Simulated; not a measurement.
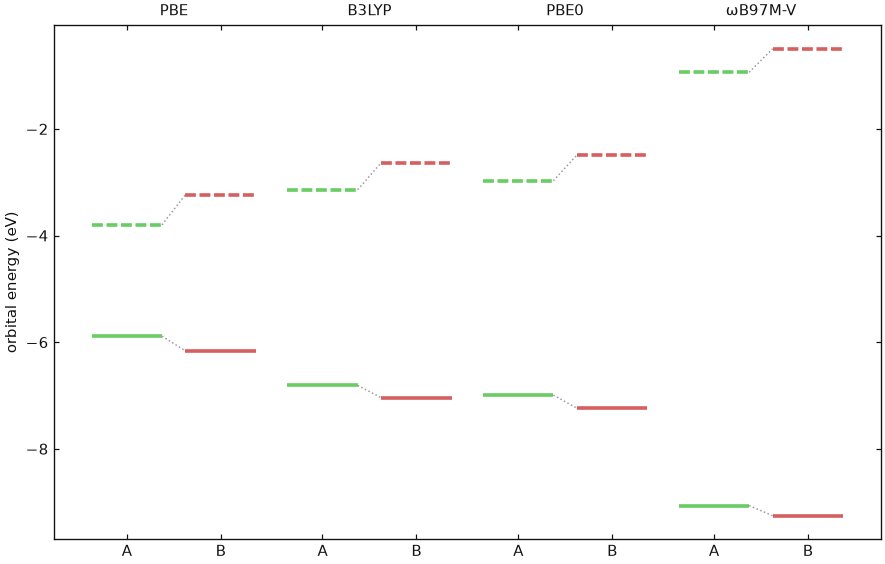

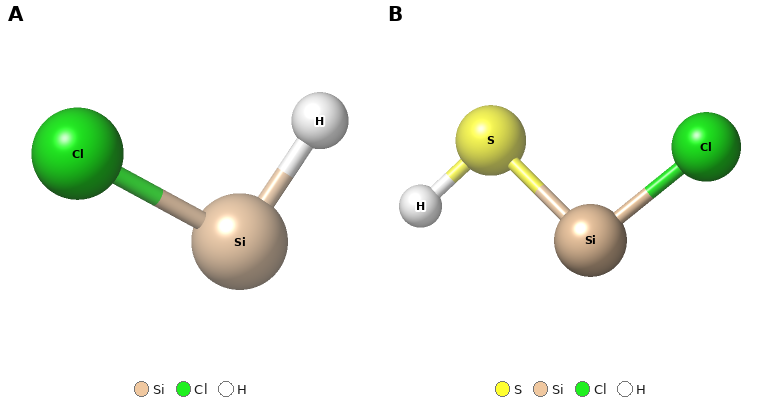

One change: A, SiHCl (SMILES [SiH]Cl), becomes B, SiHSCl (SMILES S[Si]Cl). H on Si is replaced by SH. HOMO (solid) and LUMO (dashed) computed in def2-TZVPP at PBE0-D4/def2-TZVP geometries, both minima by their frequencies, gas phase.

### What does the change do to HOMO and LUMO?

PBE: the HOMO falls by 0.28 eV, the LUMO rises by 0.57 eV, and the separation goes from 2.09 to 2.93 eV. B3LYP: the HOMO falls by 0.23 eV, the LUMO rises by 0.51 eV, and the separation goes from 3.67 to 4.41 eV. PBE0: the HOMO falls by 0.25 eV, the LUMO rises by 0.48 eV, and the separation goes from 4.02 to 4.75 eV. ωB97M-V: the HOMO falls by 0.19 eV, the LUMO rises by 0.44 eV, and the separation goes from 8.13 to 8.76 eV.

### Do the functionals agree on the effect?

They agree on the direction for both levels; the HOMO shift lies between −0.28 and −0.19 eV and the LUMO shift between 0.44 and 0.57 eV, while the separations themselves differ by up to 6.0 eV between functionals.
